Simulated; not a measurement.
**MgCO (slab): density, localisation and related maps**

```
CELL_PARAMETERS angstrom
3.29452 0.00000 0.00000
-1.64726 2.85314 0.00000
0.00000 0.00000 17.00000
ATOMIC_POSITIONS crystal
Mg 0.33333 0.66667 0.23529
O 0.66667 0.33333 0.23529
C 0.50000 0.66667 0.39588
```

A point of a scan over the structure, not its minimum; not relaxed (largest force 0.6 eV/Å); PAW files of the earlier set (soft_1); spin-polarised.

Theory: DFT PBE+D3(BJ), scalar-relativistic, plane waves, PAW.

Core electrons are frozen (PAW), and the valence fields are smoothed inside the atomic spheres.

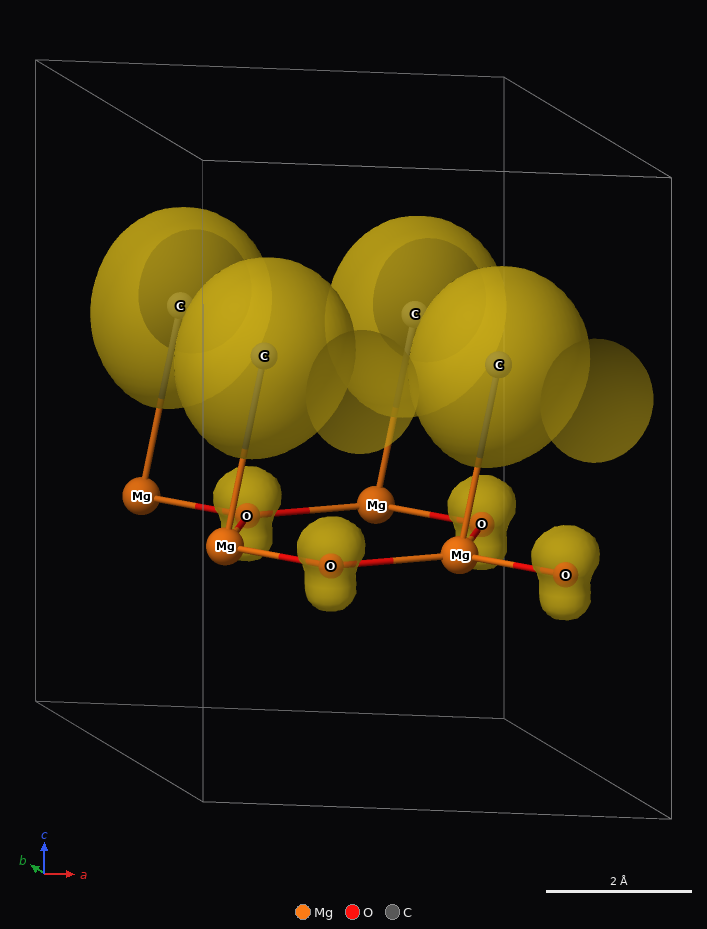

Figure 1. Isosurface of the magnetisation density (up minus down) at +0.04 e/Å³ (yellow), seen slightly off an axis. Sticks mark near contacts.

**Which atoms carry the moments, and with what signs?**

The spin density sits on C: +1.5 μB in one cell of 3 atoms, with smaller moments on O (up to +0.08 μB): a single local moment. The cell of the calculation (3 atoms) carries 2.0 μB of net spin moment.

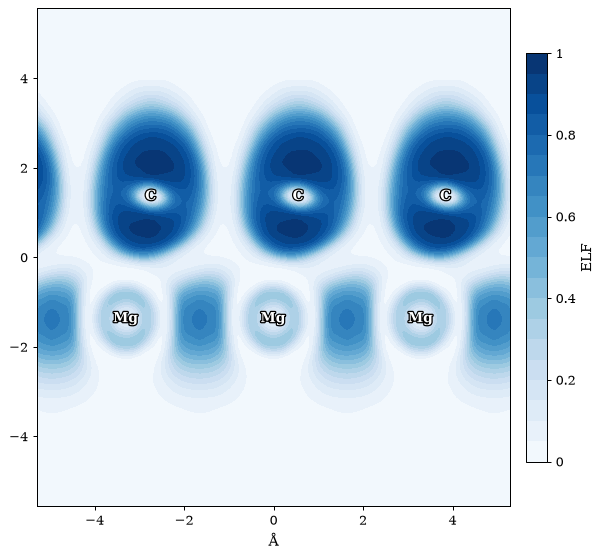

Figure 2. ELF on the (010) plane of the calculation cell, a cut from vacuum to vacuum.

**Describe what can be read from this map.**

Atoms in the plane: Mg and C.
Mg–C (2.78 Å): the ELF peaks at about 0.95 in the valence shell of C, 0.8 Å from its nucleus, and is about 0.40 at the midpoint.

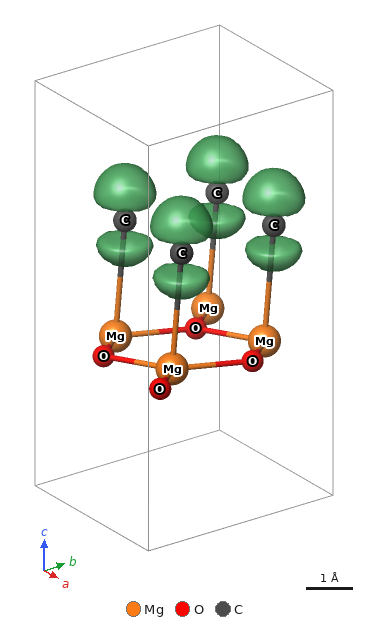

Figure 3. Isosurface of the electron localisation function at 0.9 (green), seen slightly off an axis. Core shells and regions of very low density are left out. Sticks mark near contacts.

**Describe the localisation domains.**

The surface consists of one lobe of the valence shell of C pointing towards Mg and one lobe on C, pointing away from the bonds (non-bonding electrons), counted in one cell of 3 atoms. Counts are for one cell; the picture repeats the cell along the surface. Along the contacts the grid gives the following. Mg–O (1.90 Å): the ELF peaks at about 0.85 in the valence shell of O, 0.7 Å from its nucleus, and is about 0.40 at the midpoint.

**Does the calculation give a band gap?**

It is gapless in this calculation (a metal or semimetal).

Run time: the PBE+D3(BJ) single point behind this (3 atoms in its input) took 14 s (wall time) on one thread of Intel Xeon 6975P-C (Granite Rapids), with a peak memory of 0.54 GiB. Launch command: `dft run input.yaml --threads 1 --pin off --max-ram 3072MiB --backend cpu --events-out ev --progress --plain --runs-dir out`. The host was shared with other jobs. The program was a development build.
